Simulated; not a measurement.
# CsH (rocksalt (001) film, 2 layers): band gap by G0W0 on LDA, part 2 of 2

Aim: the quasiparticle gap of CsH (rocksalt (001) film, 2 layers), starting from LDA.

LDA, then G0W0 on it, plane waves, PAW. Known limits of the many-body steps: finite bands, screening cutoff and k mesh; no spin-orbit coupling in G0W0; screening cutoff under 40 eV in some runs.

So far. Step 2 (Relaxing the structure): The program's warnings for this run: xc potential rough in thin density. Step 3 (The LDA band structure): Over mesh and path the gap is 2.530 eV, direct, at k = (0.450, 0.000, 0.000). On the 4×4×1 mesh alone the same run gives 2.540 eV, so that mesh misses an edge of LDA: 2.540 − 2.530 = +0.010 eV. The program's warnings for this run: xc potential rough in thin density.

## (4) G0W0 on the 4×4×1 mesh

G0W0 replaces the xc potential by a self-energy built once from the orbitals of the start. Levels are corrected in the window of bands that the input names, at points of the mesh.

This step: G0W0 on LDA, plane waves, PAW; PAW set soft_1.

File input.yaml:

```yaml
crystal:
  lattice:
    - [4.5085128368, 0.0, 0.0]
    - [0.0, 4.5085128368, 0.0]
    - [0.0, 0.0, 29.3]
  atoms:
    - { symbol: Cs, position: [0.0, 0.0, 0.4478882943] }
    - { symbol: H, position: [0.5, 0.5, 0.4520930611] }
    - { symbol: Cs, position: [0.5, 0.5, 0.5521117057] }
    - { symbol: H, position: [0.0, 0.0, 0.5479069389] }
  periodic: [true, true, false]
kpoints:
  mp_grid: { grid: [4, 4, 1] }
hamiltonian:
  xc: lda
  pseudopotentials: { kind: paw, paw: { folder: soft_1 }, xc_functional: pbe }
scf:
  occupations: { method: fixed }
  convergence: { dr2_threshold: 1.0e-10 }
gw:
  n_empty_bands: 708
  ecut_chi: 65.0
  qp_bands: [v2, c2]
  qp_kpoints: band_edges
  screening: { model: contour_deformation }
```

The run is started by

```console
dft run input.yaml --threads 2 --pin off --max-ram 92160MiB --backend cuda --events-out ev --progress --plain --runs-dir out --devices 1 --max-vram 13GiB
```

Numbers of over 12 decimals in the logs are rounded to 6 here.

The program printed:

```text
GPUs: using 1 of 1 available (devices: 1).
[...]
GPU FFT provider: cuFFT
GPU libraries: cuBLAS 13.8.2, cuFFT 12.4.0, cuSOLVER 12.3.4
Crystal: 4 atoms, lattice volume = 595.572 Å³
Basis set: ecut = 420 eV, 11681 PW (Γ)
Bands: 14, of which v1, the nominal top of the filled ones, is band 10 counted from 1 (9 counted from 0)
Symmetry: 16 space group operations
[...]
k-points: 6 of 16
[...]
GPU buffer pool allocated for 204800 grid points (all kernels)
[...]
SCF iter   1: F=—  HF=-11043.617857 eV  |F-HF|=—  |Δ(HF+E_count)|=         —  Δρ=2.00e-2  dr2=5.08e0  ethr=3.10e-3  ⟨swp⟩=7.0  Hψ=516  notcnv=0  defer=11
[...]
SCF iter   9: F=-11041.644074 eV  HF=-11041.644074 eV  |F-HF|=7.28e-12  |Δ(HF+E_count)|=  8.73e-10  Δρ=5.02e-8  dr2=1.54e-11  ethr=1.00e-12  ⟨swp⟩=13.3  Hψ=666  notcnv=0
SCF 1 converged in 9 iterations: F = -11041.644074 eV  dr2 = 1.54e-11
[...]
the band table was solved once the SCF had ended and its energy, with any forces and stress, was formed, with the checks that follow a solve (778 applications of the Hamiltonian). They found nothing against the state; the energy, forces and stress were not computed again (output.eigenvalues in the input reference)
[...]
G₀W₀ screening: q 1/6
[... further progress lines ...]
SCF converged after 9 iterations
Free energy (F): -11041.644074 eV
[...]
Internal energy: -11041.644074 eV  (E = F + TS)
E sigma→0 (E₀):  -11041.644074 eV
Fermi energy:    -3.399529 eV
[...]
--- Band table (eV; the first three rows and the last of 6) ---
  k-point 0: bands = [... 6 lower, -11.2870, -11.2870, -4.6881, -4.2790, -0.8597 (-0.8604°), -0.5469 (-0.5501°), -0.0502, 0.4878]
  k-point 1: bands = [... 6 lower, -11.4140, -11.2901, -4.1396, -3.8354, -0.7475 (-0.7476°), -0.2032 (-0.2049°), 0.1843, 0.4335]
  k-point 2: bands = [... 6 lower, -11.3301, -11.3301, -3.3995, -3.3995, -0.8035, -0.8035, 0.4413, 0.4413]
  k-point 5: bands = [... 6 lower, -11.6016, -11.6016, -4.1324, -4.1324, 0.1351, 0.1351, 1.4768, 1.4768]
  ° read free of the cell's end (the report's vacuum.weakly_bound_levels)
--- G₀W₀: contour deformation, 6 samples at zero and on the imaginary axis and 1 off it, 16 q-points, 708 empty bands' worth ---
  eigenvalues of the whole cell's RPA ε∞ on this k-mesh (on a slab, of 1 + 4πα/V) = 1.1509, 1.4660, 1.4660; static W/v taken at q = 0 is 0.778427
  gw.qp_kpoints: band_edges: 5 of 6 stored k-points solved, in 1 pass; an edge of the gap read off the rows below is read off those points alone
    valence top: of the k-points left out ik 5 came nearest to being solved in a further pass, in band 9 (counted from 1, as in the quasiparticle table): it holds the edge there only if its correction is more favourable than any solved in that band by at least 0.640 eV; those differ by 0.093 eV
    conduction bottom: of the k-points left out ik 5 came nearest to being solved in a further pass, in band 12 (counted from 1, as in the quasiparticle table): it holds the edge there only if its correction is more favourable than any solved in that band by at least 0.822 eV; those differ by 0.740 eV
  `?` marks the rows in doubt; gw_qp.tsv's column doubts and the gw_qp event give each row's grounds
    ik  band        ε_KS         Σx   Σc(E_QP)       V_xc       Z   E_QP_lin       E_QP  E_QP is
     0     9     -4.6881   -12.4475     2.0057    -9.0965  0.7246    -6.1602    -6.0336  root ?
     0    10     -4.2790   -12.8274     2.0621    -9.3569  0.7271    -5.8058    -5.6874  root ?
     0    11     -0.8597    -1.2689    -1.3562    -3.3229  0.8846    -0.1526    -0.1619  root
     0    12     -0.5469    -1.0761    -1.0812    -2.6823  0.8943    -0.0168    -0.0219  root
     1     9     -4.1396   -12.8821     1.8017    -9.7011  0.7417    -5.6149    -5.5188  root
     1    10     -3.8354   -13.1617     1.8903    -9.8458  0.7400    -5.3570    -5.2610  root
     1    11     -0.7475    -2.0718    -1.8694    -4.8858  0.8611     0.2171     0.1971  root
     1    12     -0.2032    -1.2418    -1.2552    -3.1154  0.8839     0.4233     0.4153  root
     2     9     -3.3995   -13.6973     1.7875   -10.4713  0.7495    -4.9185    -4.8380  root
     2    10     -3.3995   -13.6973     1.7875   -10.4713  0.7495    -4.9185    -4.8380  root
     2    11     -0.8035    -3.2131    -2.6198    -7.0664  0.8342     0.4695     0.4301  root
     2    12     -0.8035    -3.2131    -2.6198    -7.0664  0.8342     0.4695     0.4301  root
     3     9     -3.9515   -13.1775     1.8624    -9.9006  0.7416    -5.4603    -5.3659  root
     3    10     -3.7505   -13.3691     1.9228   -10.0044  0.7400    -5.2877    -5.1923  root
     3    11     -0.3918    -1.8480    -1.8517    -4.6441  0.8630     0.5736     0.5526  root
     3    12      0.0615    -1.7980    -1.7408    -4.3947  0.8623     0.9365     0.9173  root
     4     9     -3.7890   -13.2498     1.9082    -9.9072  0.7397    -5.3194    -5.2234  root
     4    10     -3.7890   -13.2498     1.9082    -9.9072  0.7397    -5.3194    -5.2234  root
     4    11     -0.1389    -3.2924    -2.7229    -7.2801  0.8278     1.1755     1.1259  root
     4    12     -0.1389    -3.2924    -2.7229    -7.2801  0.8278     1.1755     1.1259  root
```

Run time: 30 s. Hardware: 1 × NVIDIA H100 80GB HBM3 (shared by 6 runs) with 2 threads of AMD EPYC 7R13 (Zen 3), shared host; peak memory 2.5 GiB.

This step gave:

```
bands summed                                    : 718
plane waves in the screening matrix             : 679
q-points in the mesh                            : 16
G0W0 gap over the corrected points              : 4.676 eV
k of the valence top                            : 0, -0.5, 0
k of the conduction bottom                      : 0, 0, 0
starting gap on the mesh                        : 2.540 eV
Z at the valence top                            : 0.7495
Z at the conduction bottom                      : 0.8846
least direct G0W0 gap over the corrected points : 5.268 eV
```

Over 5 of 6 irreducible mesh points the G0W0 gap is 4.676 eV, from k = (0.000, -0.500, 0.000) to k = Γ. The LDA gap of this run on the mesh is 2.540 eV. The two states that bound the G0W0 gap lie that far apart at the start, so the correction of the gap is 4.676 − 2.540 = +2.136 eV. The program marks 2 of the 20 corrected levels as in doubt (energies apart), neither edge state among them.

Labels follow the order of the start: v1 is the top filled band, c1 the lowest empty one; levels that stay degenerate share a row, the window can cut a multiplet, doubted levels are not marked in this list, bands outside the window were not corrected, and the list may be a part of the corrected levels. The levels before and after the correction (eV, zero at the valence-band top of each column):

|  | conduction bottom | valence top |
| --- | --- | --- |
| Kohn-Sham | 2.54 | 0.00 |
| G0W0 | 4.68 | 0.00 |

|  | level | occupation | energy (eV) |
| --- | --- | --- | --- |
| Kohn-Sham | Γ v2 | 2 | -1.289 |
| Kohn-Sham | Γ v1 | 2 | -0.879 |
| Kohn-Sham | Γ c1 | 0 | 2.540 |
| Kohn-Sham | Γ c2 | 0 | 2.853 |
| Kohn-Sham | (0 -0.5 0) v2-v1 | 2 | 0.000 |
| Kohn-Sham | (0 -0.5 0) c1-c2 | 0 | 2.596 |
| G0W0 | Γ v2 | 2 | -1.196 |
| G0W0 | Γ v1 | 2 | -0.849 |
| G0W0 | Γ c1 | 0 | 4.676 |
| G0W0 | Γ c2 | 0 | 4.816 |
| G0W0 | (0 -0.5 0) v2-v1 | 2 | 0.000 |
| G0W0 | (0 -0.5 0) c1-c2 | 0 | 5.268 |

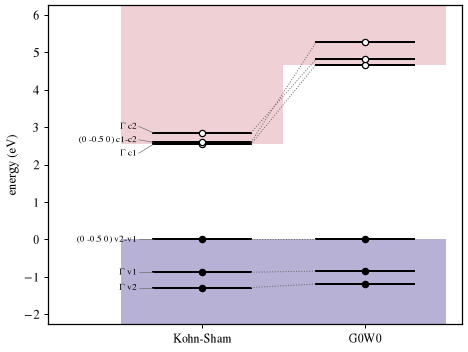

Levels before and after the correction. Shaded: valence and conduction bands. Filled marks are occupied levels, open marks empty ones.

The parts of the quasiparticle energy for the two states that bound the G0W0 gap, in eV on the run's own scale (QP = start + Σx + Σc − Vxc, with Σc at the quasiparticle energy):

| edge | k | band | start | Σx | Σc | Vxc | Z | QP |
| --- | --- | --- | --- | --- | --- | --- | --- | --- |
| valence top | (0.000, -0.500, 0.000) | 9 | −3.400 | −13.697 | 1.788 | −10.471 | 0.750 | −4.838 |
| conduction bottom | Γ | 11 | −0.860 | −1.269 | −1.356 | −3.323 | 0.885 | −0.162 |

## (5) Spin-orbit coupling in LDA

This run has two-component orbitals with spin-orbit coupling.

This step: DFT, LDA with spin-orbit coupling, plane waves, PAW; PAW set soft_1.

File input.yaml:

```yaml
crystal:
  lattice:
    - [4.5085128368, 0.0, 0.0]
    - [0.0, 4.5085128368, 0.0]
    - [0.0, 0.0, 29.3]
  atoms:
    - { symbol: Cs, position: [0.0, 0.0, 0.4478882943] }
    - { symbol: H, position: [0.5, 0.5, 0.4520930611] }
    - { symbol: Cs, position: [0.5, 0.5, 0.5521117057] }
    - { symbol: H, position: [0.0, 0.0, 0.5479069389] }
  periodic: [true, true, false]
kpoints:
  mp_grid: { grid: [4, 4, 1] }
  band_path:
    path:
      - [0.0, 0.0, 0.0]
      - [0.5, 0.0, 0.0]
      - [0.5, 0.5, 0.0]
      - [0.0, 0.5, 0.0]
      - [0.45, 0.0, 0.0]
    npoints: 1
hamiltonian:
  xc: lda
  pseudopotentials: { kind: paw_fr, paw: { folder: soft_1 }, xc_functional: pbe }
scf:
  occupations: { method: fixed }
  n_extra_bands: 10
magnetization:
  noncollinear: true
  spin_orbit: true
output:
  eigenvalues: true
  forces: true
  stress: true
```

The program printed:

```text
[...]
GPUs: using 1 of 1 available (devices: 1).
[...]
non-collinear run that drives no moment, with spin-orbit: no starting moment large enough to seed its density (crystal.atoms[].spin), no starting occupations that ask for one, no magnetisation constraint and no magnetic field, so the semilocal B_xc is pinned to zero
[...]
GPU FFT provider: cuFFT
GPU libraries: cuBLAS 13.8.2, cuFFT 12.4.0, cuSOLVER 12.3.4
Crystal: 4 atoms, lattice volume = 595.572 Å³
Basis set: ecut = 420 eV, 11681 PW (Γ)
Bands: 30, of which v1, the nominal top of the filled ones, is band 20 counted from 1 (19 counted from 0)
Symmetry: 16 space group operations + 16 with time reversal
[...]
k-points: 6 of 16
Projection manifold: j_resolved (fully-relativistic pseudo-atomic orbitals)
[...]
GPU buffer pool allocated for 204800 grid points (all kernels)
[...]
SCF iter   1: F=—  HF=-11051.832099 eV  |F-HF|=—  |Δ(HF+E_count)|=         —  Δρ=2.00e-2  dr2=5.09e0  dr2_m=0.00e0 (ungated)  ethr=3.10e-3  |M|=0.00e0 ∫|m|=0.00e0 μB  |m|>n=0.0e0 m-floor=0.0e0 τ_xc=0.0e0  β_m=0.30  ⟨swp⟩=9.2  Hψ=503  notcnv=0  defer=34
[...]
spin=Noncollinear: Resta preconditioning applied to the charge; magnetization (m_x, m_y, m_z) channels mix plain (no charge-response kernel on spin).
SCF iter   2: F=—  HF=-11050.345629 eV  |F-HF|=—  |Δ(HF+E_count)|=    1.49e0  Δρ=9.46e-3  dr2=1.38e0  dr2_m=0.00e0 (ungated)  ethr=3.10e-3  |M|=0.00e0 ∫|m|=0.00e0 μB  |m|>n=0.0e0 m-floor=0.0e0 τ_xc=0.0e0  β_m=0.46  ⟨swp⟩=4.5  Hψ=211  notcnv=0  defer=32
[...]
SCF iter   7: F=-11049.850933 eV  HF=-11049.850933 eV  |F-HF|=1.00e-8  |Δ(HF+E_count)|=   1.13e-6  Δρ=2.33e-6  dr2=3.68e-8  dr2_m=0.00e0 (ungated)  ethr=5.00e-10  |M|=0.00e0 ∫|m|=0.00e0 μB  |m|>n=0.0e0 m-floor=0.0e0 τ_xc=0.0e0  ⟨swp⟩=27.7  Hψ=1133  notcnv=0
SCF 1 converged in 7 iterations: F = -11049.850933 eV  dr2 = 3.68e-8
[...]
SCF converged after 7 iterations
Magnetization: |M| = 0.0000 μB,  M = (+0.0000, +0.0000, +0.0000) μB
Absolute magnetization: 0.0000 μB (∫|m|)
  site 0: m = (+0.0000, +0.0000, +0.0000) μB, |m| = 0.0000 μB  (R = 1.21 Å)
  site 1: m = (+0.0000, +0.0000, +0.0000) μB, |m| = 0.0000 μB  (R = 1.21 Å)
  site 2: m = (+0.0000, +0.0000, +0.0000) μB, |m| = 0.0000 μB  (R = 1.21 Å)
  site 3: m = (+0.0000, +0.0000, +0.0000) μB, |m| = 0.0000 μB  (R = 1.21 Å)
Free energy (F): -11049.850933 eV
[...]
Internal energy: -11049.850933 eV  (E = F + TS)
E sigma→0 (E₀):  -11049.850933 eV
Fermi energy:    -3.401139 eV
[...]
--- Forces (eV/Å), atoms counted from 1 ---
  atom   1  Cs     0.00000000     0.00000000     0.00357024
  atom   2  H      0.00000000     0.00000000     0.00693952
  atom   3  Cs     0.00000000     0.00000000    -0.00357024
  atom   4  H      0.00000000     0.00000000    -0.00693952
  max |Σ_I F_I| component: 8.67e-19 eV/Å
--- 2D stress c σ (N/m, compression-positive) ---
       -1.125619       0.000000       0.000000
        0.000000      -1.125619       0.000000
        0.000000       0.000000       0.000000
  P = ½ c Tr σ = -1.1256 N/m
--- Band table (eV; the first three rows and the last of 6) ---
  k-point 0: bands = [... 16 lower, -4.6893, -4.6893, -4.2811, -4.2811, -0.8623 (-0.8630°), -0.8623 (-0.8630°), -0.5504 (-0.5535°), -0.5504 (-0.5535°), ... 6 higher]
  k-point 1: bands = [... 16 lower, -4.1399, -4.1399, -3.8375, -3.8375, -0.7499 (-0.7500°), -0.7499 (-0.7500°), -0.2088 (-0.2105°), -0.2088 (-0.2105°), ... 6 higher]
  k-point 2: bands = [... 16 lower, -3.4011, -3.4011, -3.4011, -3.4011, -0.8050, -0.8050, -0.8050, -0.8050, ... 6 higher]
  k-point 5: bands = [... 16 lower, -4.1355, -4.1355, -4.1355, -4.1355, 0.1318, 0.1318, 0.1318, 0.1318, ... 6 higher]
  ° read free of the cell's end (the report's vacuum.weakly_bound_levels)
```

The job ended after 7.8 s (1 × NVIDIA H100 80GB HBM3 (shared by 6 runs) with 2 threads; peak memory 1 GiB).

Numbers from this step:

| Item | Value |
| --- | --- |
| gap | 2.530 eV |
| valence top at | k = (0.450, 0.000, 0.000) |
| conduction bottom at | k = (0.450, 0.000, 0.000) |
| least direct gap | 2.530 eV |
| cell height | 29.30 Å |
| thickness between outer atoms | 3.054 Å |
| ionisation potential (top face) | 3.394 eV |
| electron affinity (top face) | 0.8640 eV |

Over mesh and listed points the gap is 2.530 eV, direct, at k = (0.450, 0.000, 0.000). On the 4×4×1 mesh alone the same run gives 2.539 eV, so that mesh misses an edge of LDA+SOC: 2.539 − 2.530 = +0.009 eV. LDA+SOC against LDA: 2.530 − 2.530 = +0.000 eV, with the same mesh, set of files (read in its fully relativistic form for the spin-orbit run) and cutoff, and both edges at the same k points. The spin-orbit run sees mesh and listed points alone, so its gap is an upper bound: the coupling can move an edge off these points, and the change over the zone, its sign included where it is small, is not known.

## (6) Side by side

Each gap is the least one over the points named; times are wall times on shared hosts, not benchmarks. A G0W0 time includes the run's own self-consistent start. Runs with listed points see these and the mesh alone, so an edge that moves elsewhere is missed. Rows marked * are further runs, not shown as steps, whose inputs differ from the G0W0 step on the same start in the columns given; solver thresholds can differ too.

| level | mesh | files, cutoff | bands summed, screening | points | gap (eV) | valence top | conduction bottom | least direct gap (eV) | time |
| --- | --- | --- | --- | --- | --- | --- | --- | --- | --- |
| LDA | 4×4×1 | soft_1 PAW, 420 eV | - | mesh and path | 2.530 | (0.450, 0.000, 0.000) | (0.450, 0.000, 0.000) | 2.530 | 9.9 s |
| LDA+SOC | 4×4×1 | soft_1 PAW, 420 eV | - | mesh and listed points | 2.530 | (0.450, 0.000, 0.000) | (0.450, 0.000, 0.000) | 2.530 | 7.8 s |
| G0W0@LDA* | 4×4×1 | soft_1 PAW, 420 eV | 302, 36 eV | 5 of 6 irreducible mesh points | 4.518 | (0.000, -0.500, 0.000) | Γ | 5.153 | 14 s |
| G0W0@LDA | 4×4×1 | soft_1 PAW, 420 eV | 718, 65 eV | 5 of 6 irreducible mesh points | 4.676 | (0.000, -0.500, 0.000) | Γ | 5.268 | 30 s |

## (7) Outcome

| Property | Result |
| --- | --- |
| LDA gap over mesh and path | 2.530 eV, direct, at k = (0.450, 0.000, 0.000) |
| G0W0@LDA gap over 5 of 6 irreducible mesh points | 4.676 eV, from k = (0.000, -0.500, 0.000) to k = Γ |
| LDA+SOC gap over mesh and listed points | 2.530 eV |
| GW settings | 4×4×1 mesh, 708 empty bands, screening to 65 eV, PAW set soft_1 files |
| known limits | finite bands, screening cutoff and k mesh; no spin-orbit coupling in G0W0; screening cutoff under 40 eV in some runs |

In words: Over 5 of 6 irreducible mesh points the G0W0 gap is 4.676 eV, from k = (0.000, -0.500, 0.000) to k = Γ. The LDA gap of this run on the mesh is 2.540 eV. The two states that bound the G0W0 gap lie that far apart at the start, so the correction of the gap is 4.676 − 2.540 = +2.136 eV. The valence state moves by −4.838 − (−3.400) = −1.438 eV and the conduction state by −0.162 − (−0.860) = +0.698 eV, on the run's own scale; with 302 bands the edge states move by −1.250 and +0.728 eV, so the split between the edges depends on the bands and cutoff. Over mesh and path, LDA puts the valence top at k = (0.450, 0.000, 0.000) and conduction bottom at k = (0.450, 0.000, 0.000), where no G0W0 correction was computed. The G0W0 gap over the whole zone is therefore not known from this run; at its settings it can only be equal to or under the 4.676 eV found, and no correction is carried over from another point. For the start itself the gap is 2.530 eV over mesh and path and 2.540 eV on the mesh of the G0W0 run. From 302 bands and 36 eV to 718 bands and 65 eV the gap moves by 4.676 − 4.518 = +0.158 eV; bands and screening cutoff rise together, so their parts are not told apart. Two runs can't test a law of convergence, so the limit is not known. LDA+SOC against LDA: 2.530 − 2.530 = +0.000 eV, with the same mesh, set of files (read in its fully relativistic form for the spin-orbit run) and cutoff, and both edges at the same k points. The spin-orbit run sees mesh and listed points alone, so its gap is an upper bound: the coupling can move an edge off these points, and the change over the zone, its sign included where it is small, is not known. What spin-orbit coupling does to the G0W0 levels was not computed, so no sum with the G0W0 gap is formed. For the G0W0 step: the program marks 2 of the 20 corrected levels as in doubt (energies apart), neither edge state among them. The G0W0 runs are scalar-relativistic. No pair of G0W0 runs that differ in the mesh alone is shown (4×4×1 is a supercell whose nearest images lie 18 Å apart), so the error from the mesh is not known here. G0W0 is shown with one set of atomic data (soft_1 PAW), so the error from the files is not known here. A screening cutoff under 40 eV is crude: G0W0@LDA with 302 bands at 36 eV.

[Paths, hosts, dates, memory and timing lines, banners, echoed tables and standing remarks are left out of the program output.]

[Logs are printed without paths, hosts, clocks, repeated set-up lines and the standing remarks that a program may print on its own settings, such as how far it seeks lower states.]

[Runs of the session that timed out or met a known fault of the program may be left out.]

[Cells called generated may have been cut or substituted from an entry of the Crystallography Open Database or the Materials Project.]

[Hosts, paths, dates, database ids (printed as entryN), source tags and the programs' standing remarks are cut or masked in the printed files.]
